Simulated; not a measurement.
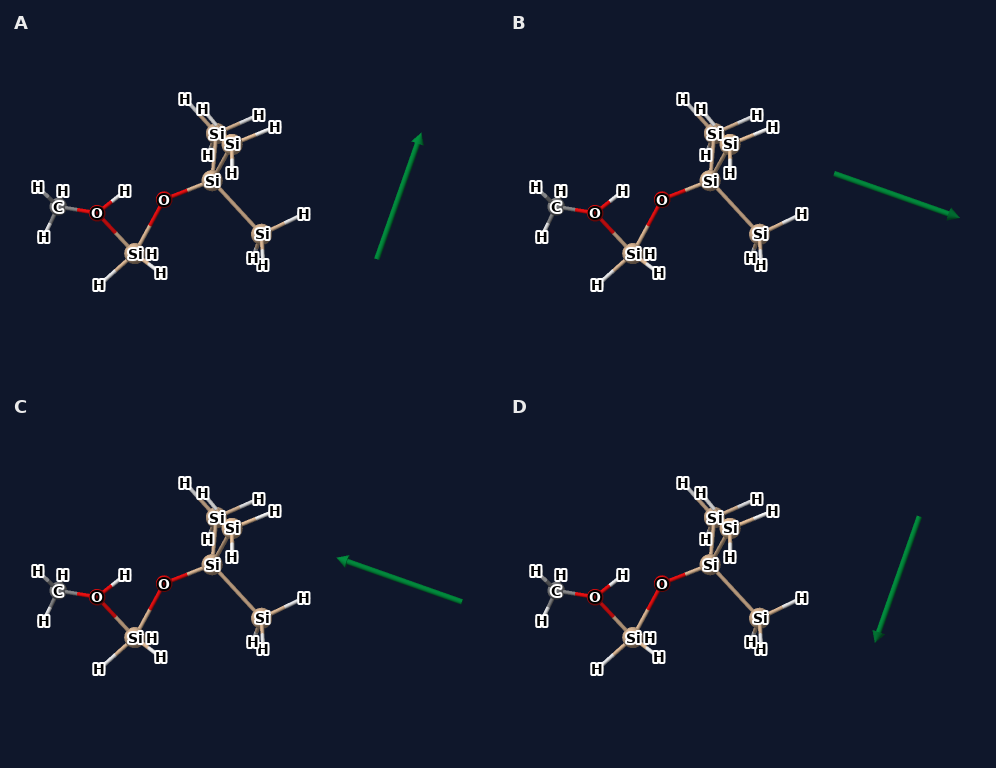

The same molecule four times, each with an arrow. The computed structure is the end point of a PBE0-D4/def2-TZVP saddle-point search. Level of theory: RKS PBE0-D4/def2-TZVP.

Which arrow points along the dipole moment, from the negative to the positive end?

C. The dipole moment is 3.18 D.

Run time: the PBE0-D4/def2-TZVP vibrational analysis behind this took 3.7 min of wall time on one NVIDIA H100 GPU, with 4 threads of AMD EPYC 7R13. Shared host and GPU; development build.
